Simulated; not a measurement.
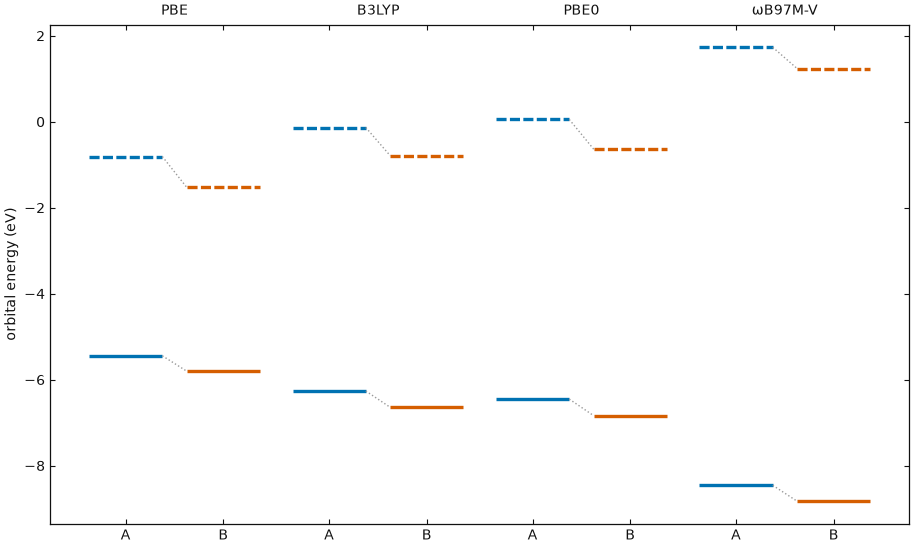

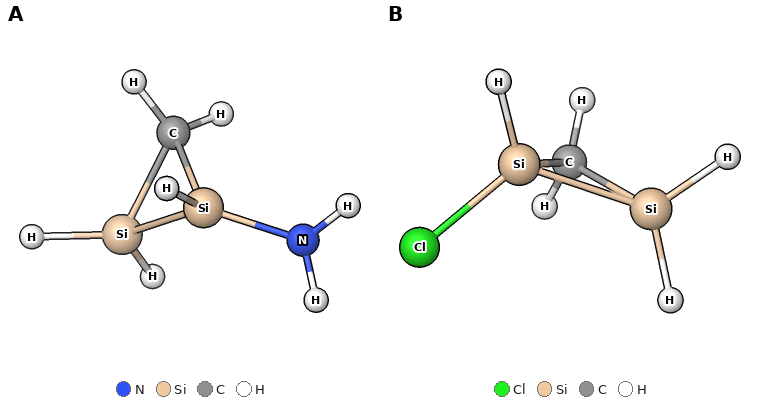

One change: A, CH₇NSi₂ (SMILES N[Si@H]1C[SiH2]1), becomes B, CH₅ClSi₂ (SMILES Cl[Si@@H]1C[SiH2]1). NH₂ on Si is replaced by Cl. HOMO (solid) and LUMO (dashed) computed in def2-TZVPP at PBE0-D4/def2-TZVP geometries, both minima by their frequencies, gas phase. Empty levels above zero depend strongly on the basis.

What does the change do to HOMO and LUMO?

PBE: the HOMO falls by 0.36 eV, the LUMO falls by 0.72 eV, and the separation goes from 4.64 to 4.28 eV. B3LYP: the HOMO falls by 0.38 eV, the LUMO falls by 0.66 eV, and the separation goes from 6.13 to 5.85 eV. PBE0: the HOMO falls by 0.39 eV, the LUMO falls by 0.69 eV, and the separation goes from 6.51 to 6.20 eV. ωB97M-V: the HOMO falls by 0.37 eV, the LUMO falls by 0.50 eV, and the separation goes from 10.19 to 10.07 eV.

Do the functionals agree on the effect?

They agree on the direction for both levels; the HOMO shift lies between −0.39 and −0.36 eV and the LUMO shift between −0.72 and −0.50 eV, while the separations themselves differ by up to 5.8 eV between functionals.
